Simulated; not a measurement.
## Single-point calculation of LaSi2

System: LaSi2 (I4₁/amd, 6 atoms in the cell).
Method: DFT PBE, scalar-relativistic, plane waves, PAW, no spin polarisation.

Figures and captions count atoms from 1; the log counts them from 0 in places.

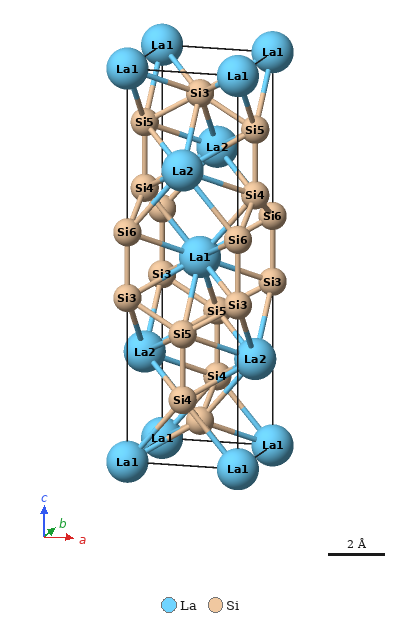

The structure as given in the input (ball-and-stick view of the cell 2 times as large as that of the calculation, set on its symmetry axes, seen slightly off an axis; atoms are numbered from 1 in the order of the input).

**Key numbers**

- outcome: converged
- space group (tolerance 0.01 Å): I4₁/amd (141)
- electrons treated: 38
- free energy: −15047.3256 eV
- Fermi energy: 11.268 eV
- gap on the k-point mesh: none (metallic)
- pressure: 2.53 GPa
- largest force (length of the vector): 0.027 eV/Å
- hardware: 8 threads of Intel Xeon @ 2.50GHz (Skylake/Cascade Lake), 189 GiB of memory available, shared host
- wall time: 13 s (CPU time 53 s)
- peak memory: 0.72 GiB

**Input**
```yaml
crystal:
  lattice:
    - [-2.0846519655, 2.0846519655, 7.2482833492]
    - [2.0846519655, -2.0846519655, 7.2482833492]
    - [2.0846519655, 2.0846519655, -7.2482833492]
  atoms:
    - { symbol: La, position: [0.0, 0.0, 0.0] }
    - { symbol: La, position: [0.75, 0.25, 0.5] }
    - { symbol: Si, position: [0.4165, 0.4165, 0.0] }
    - { symbol: Si, position: [0.1665, 0.6665, 0.5] }
    - { symbol: Si, position: [0.3335, 0.8335, 0.5] }
    - { symbol: Si, position: [0.5835, 0.5835, 0.0] }
basis:
  ecutwfc: 420
  ecutrho_ratio: 4
kpoints:
  mp_grid: { grid: [10, 10, 10] }
hamiltonian:
  xc: pbe
scf:
  occupations: { method: gaussian, width: 0.05 }
output:
  forces: true
  stress: true
  eigenvalues: true
```

Launched with:
```bash
dft run input.yaml --threads 8 --pin off --max-ram 15360MiB --backend cpu --events-out ev --progress --plain --runs-dir out
```

**The program's output**
```
basis.fft_grid_basis auto: the FFT boxes are laid along the combinations [[1, 0, 1], [0, 1, 1], [0, 0, 1]] of the cell's own vectors, 4.169, 4.169 and 7.825 Å long. The dense box has 30×30×54 points. Along the cell's own vectors, as sized, it would have 54×54×54, 3.24 times as many. Of the 16 symmetry operations that the crystal satisfies within crystal.symmetry.tolerance (time reversal apart; of a slab, those that keep its plane) the dense box along the cell's own vectors carries 16, and the one as laid loses 12 of those. basis.fft_grid_basis: typed keeps the cell's own vectors: state it where this run's energies or levels are differenced outside the engine with another run's, or held beside a run that keeps those vectors.
Engine: dft, x86_64-unknown-linux-gnu
Pseudopotentials: kind: paw
Pseudopotential: La, paw, valence charge 11, recommended cutoff 420 eV (normal), La.paw
Pseudopotential: Si, paw, valence charge 4, recommended cutoff 420 eV (normal), Si.paw
Functional definition: PBE
  parameter kappa = 0.804
  parameter beta = 0.06672455060314922
  exchange = pbe_x(kappa = kappa, mu = beta*pi^2/3)
  correlation = pbe_c(beta = beta)
Crystal: 6 atoms, lattice volume = 125.998 Å³
Basis set: ecut = 420 eV, 2437 PW (Γ), FFT grids on a1+a3, a2+a3, a3, exchange–correlation on 60×60×108 points (8 copies of the dense FFT grid, shifted against one another)
Bands: 25, of which v1, the nominal top of the filled ones, is band 19 counted from 1 (18 counted from 0)
Symmetry: 16 space group operations
Space group: I41/amd (ITA 141), of the structure as read, at distance tolerance 5.0e-5 Å
k-points: 102 of 1000
Non-local potential: La, projectors of the file, l = 0: 3, l = 1: 2, l = 2: 2, l = 3: 3
Non-local potential: Si, projectors of the file, l = 0: 2, l = 1: 2, l = 2: 2
PAW form: soft (Blöchl's): semilocal exchange-correlation on the pseudo side does not see the compensation charge
PAW one-centre angular grid: La, 590 points (default); XC on 64 Gauss nodes
PAW one-centre angular grid: Si, 110 points (default); XC on 64 Gauss nodes
Initial density: superposition of atomic densities (neutral atoms: chi_scale 0, normalization atom), corrected by the library's trained network
Initial wavefunctions: pseudopotential atomic-orbital guess
Functional: x = pbe(κ = 0.804, μ = 0.2195149727645171), c = pbe(β = 0.06672455060314922)
SCF iter   1: F=—  HF=-15047.326700 eV  |F-HF|=—  |Δ(HF+E_count)|=         —  Δρ=1.70e-3  dr2=3.64e-3  ethr=1.77e-3  ⟨swp⟩=6.9  Hψ=14540  notcnv=0
preconditioner: auto → Kerker (q_TF=auto, 2.234 Å⁻¹)  [metal: Δε(μ)=0.008 eV  Ē_g=9.985 eV  σ=0.050 eV  W_gap=0.09  n_scr=24 (ndim 8)  ℏωp=19.3 eV  f_vac=0.000  D(μ)=2.98/eV (n_scr^D=20)]
SCF iter   2: F=—  HF=-15047.325698 eV  |F-HF|=—  |Δ(HF+E_count)|=   1.00e-3  Δρ=9.69e-4  dr2=1.14e-3  ethr=9.57e-6  ⟨swp⟩=2.1  Hψ=5161  notcnv=0  defer=6
SCF iter   3: F=—  HF=-15047.325654 eV  |F-HF|=—  |Δ(HF+E_count)|=   4.47e-5  Δρ=1.57e-4  dr2=5.40e-5  ethr=2.99e-6  ⟨swp⟩=2.4  Hψ=4021  notcnv=0  defer=6
SCF iter   4: F=—  HF=-15047.325641 eV  |F-HF|=—  |Δ(HF+E_count)|=   1.24e-5  Δρ=8.03e-5  dr2=1.29e-5  ethr=1.42e-7  ⟨swp⟩=2.5  Hψ=3973  notcnv=0  defer=6
SCF iter   5: F=—  HF=-15047.325640 eV  |F-HF|=—  |Δ(HF+E_count)|=   1.64e-6  Δρ=1.22e-5  dr2=2.53e-7  ethr=3.40e-8  ⟨swp⟩=2.2  Hψ=3698  notcnv=0  defer=6
SCF iter   6: F=-15047.325640 eV  HF=-15047.325640 eV  |F-HF|=2.45e-9  |Δ(HF+E_count)|=   9.38e-9  Δρ=3.19e-6  dr2=1.59e-8  ethr=2.63e-10  ⟨swp⟩=11.0  Hψ=12966  notcnv=0
SCF 1 converged in 6 iterations: F = -15047.325640 eV  dr2 = 1.59e-8
  greatest PAW one-centre occupation: 0.971 electrons in one spin orbital (limit 2), on the La atom at site 1 (counted from 0), in its partial waves of l = 0
SCF converged after 6 iterations
Free energy (F): -15047.325640 eV
Harris-Foulkes:  -15047.325640 eV  (|F-HF|=2.45e-9)
Internal energy: -15047.321882 eV  (E = F + TS)
E sigma→0 (E₀):  -15047.323761 eV
Entropy (-TS):   -0.003757 eV (-0.626 meV/atom)
Fermi energy:    11.267926 eV
--- Per-component energies (eV) ---
  E_band       = 5.882755
  E_kinetic    = 551.985838
  E_local      = -644.518412  (includes V_loc(G=0)·N_el)
  E_nonlocal   = 294.264273
  E_hartree    = 214.514397
  E_xc         = -503.766779
  E_vxc        = -488.057334  (∫ρ·V_xc dr)
  E_paw        = -12883.822085  (= ΣΔE_a)
  E_vpaw       = -136.822092  (= ΣTr[D̂ρ^β])
  E_aug_tail   = 0.000027  (compensation charges beyond the density's cutoff)
  E_ewald      = -2075.979142
  E_smearing   = -0.003757  (= −TS)
  E_closure    = -0.000000  (closes the sum)
  Σ components = -15047.325640   (vs F -15047.325640, Δ=0.00e0)
--- Forces (eV/Å), atoms counted from 1 ---
  atom   1  La     0.00000000    -0.00000000     0.00000000
  atom   2  La     0.00000000    -0.00000000     0.00000000
  atom   3  Si     0.00000000     0.00000000     0.02734655
  atom   4  Si     0.00000000    -0.00000000     0.02734655
  atom   5  Si     0.00000000     0.00000000    -0.02734655
  atom   6  Si     0.00000000    -0.00000000    -0.02734655
  max |Σ_I F_I| component: 1.21e-17 eV/Å
--- Stress (GPa, compression-positive) ---
        3.440357       0.000000       0.000000
        0.000000       3.440357       0.000000
        0.000000       0.000000       0.697694
  P = ⅓ Tr σ = 2.5261 GPa (25.261 kbar)
--- Band table (eV; the first three rows and the last of 102) ---
  k-point 0: bands = ["-21.0790", "-21.0357", "-5.3455", "-4.7830", "-4.7830", "-4.7723", "-4.7723", "-4.6877", "-0.0213", "2.4718", "3.1106", "7.9442", "7.9442", "8.1633", "8.6888", "9.1630", "9.1630", "10.4337", "10.6268", "10.7508", "12.1036", "12.5193", "12.5193", "12.5993", "12.5993"]
  k-point 1: bands = ["-21.0733", "-21.0324", "-5.3079", "-4.8517", "-4.8328", "-4.8290", "-4.8088", "-4.6770", "0.2137", "2.4602", "3.2529", "7.2598", "7.3011", "8.1698", "8.7144", "9.2594", "9.6455", "10.6146", "10.6461", "10.9685", "11.6658", "11.9365", "12.4260", "12.7847", "12.8418"]
  k-point 2: bands = ["-21.0584", "-21.0242", "-5.2107", "-5.0109", "-4.9394", "-4.9308", "-4.8996", "-4.6747", "0.7598", "2.4898", "3.3501", "6.4835", "6.6001", "7.7127", "8.2924", "9.3925", "10.0994", "10.5092", "11.0181", "11.1074", "11.2487", "11.4650", "12.9085", "13.1314", "13.3545"]
  k-point 101: bands = ["-21.0574", "-21.0574", "-5.0424", "-5.0424", "-4.8368", "-4.8368", "-4.7171", "-4.7171", "0.8256", "0.8256", "5.4520", "5.4520", "7.9525", "7.9525", "9.1078", "9.1078", "9.2009", "9.2009", "11.8131", "11.8131", "12.3408", "12.3408", "13.1092", "13.1092", "13.2513"]
```

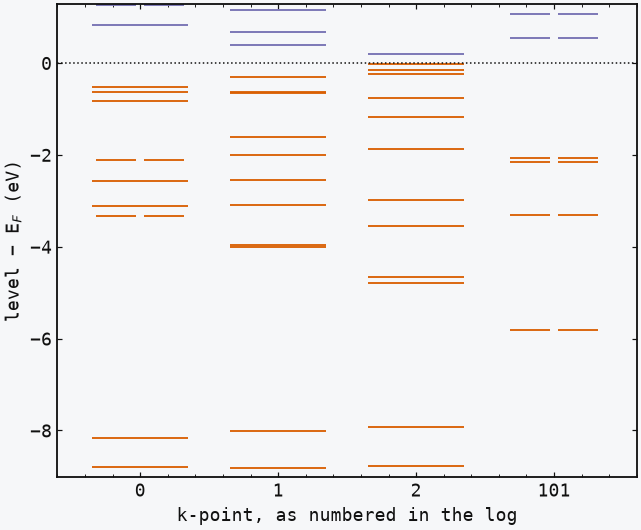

Kohn–Sham levels near the Fermi level (dotted) at the few k-points that the log prints; levels within 0.02 eV of each other stand side by side. The system is metallic on the full mesh.
